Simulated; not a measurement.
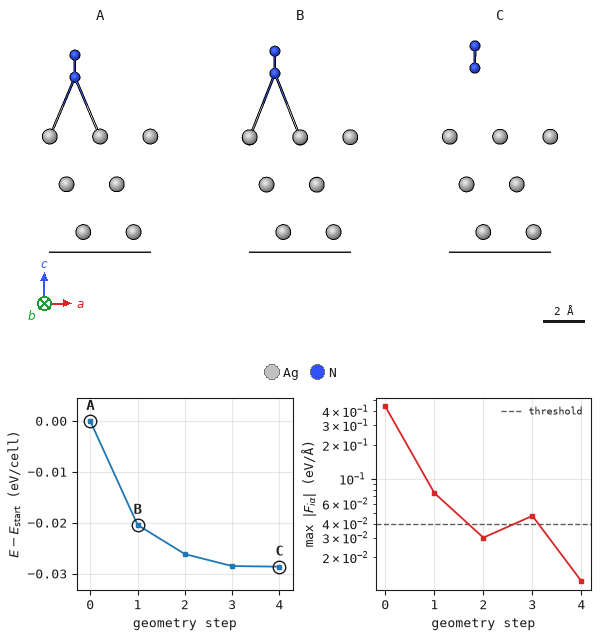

Frames of a constrained relaxation of a slab of composition Ag6N (cut from the Fm-3m phase), marked on the history of the run. The picture is a ball-and-stick view of the cell of the calculation, outlined in the plane, without the vacuum, seen along the b axis.

Case: 1 N2 a cell, upright, over a bridge Ag-Ag site. The slab is the (1 1 1) face of Ag with N2 on it. 4 atoms are held fixed.

Level of theory: DFT PBE+D3(BJ), scalar-relativistic, plane waves, PAW. Set-up: plane-wave cutoff 420 eV; k-point mesh 4 × 4 × 1; occupations gaussian; smearing width 0.1 eV; no spin polarisation; dipole correction; atoms relaxed in a fixed cell; force threshold 0.04 eV/Å; at most 100 steps.

Q: What happens along the run?

A: The largest moves, 0.46 Å, are those of N atoms. Largest moves by element: N 0.46 Å, Ag 0.01 Å. The lattice vectors keep their values. Near-neighbour distances that change, for instance: Ag–N 3.274 → 3.699 Å. The energy falls by 28.6 meV per cell of the calculation in 4 geometry steps. Largest force component: 0.44 eV/Å at the start, 0.012 eV/Å at the end. From step 0 to 1: N atoms move most (0.19 Å), energy −20.4 meV per cell of the calculation. From step 1 to 4: N atoms move most (0.27 Å), energy −8.2 meV per cell of the calculation.

Limits of the set-up: the periodic images lie only 5.8 Å apart, so the values are limited by the cell's size.

Time and hardware: the PBE+D3(BJ) relaxation behind this (14 atoms in its input) took 84 s (wall time) on 4 threads of Intel Xeon Platinum 8259CL (Skylake/Cascade Lake), with a peak memory of 2.2 GiB. Command: `dft run input.yaml --threads 4 --pin off --max-ram 10240MiB --backend cpu --events-out ev --progress --plain --runs-dir out`. The host was shared, so the time is rough. The program was a development build.
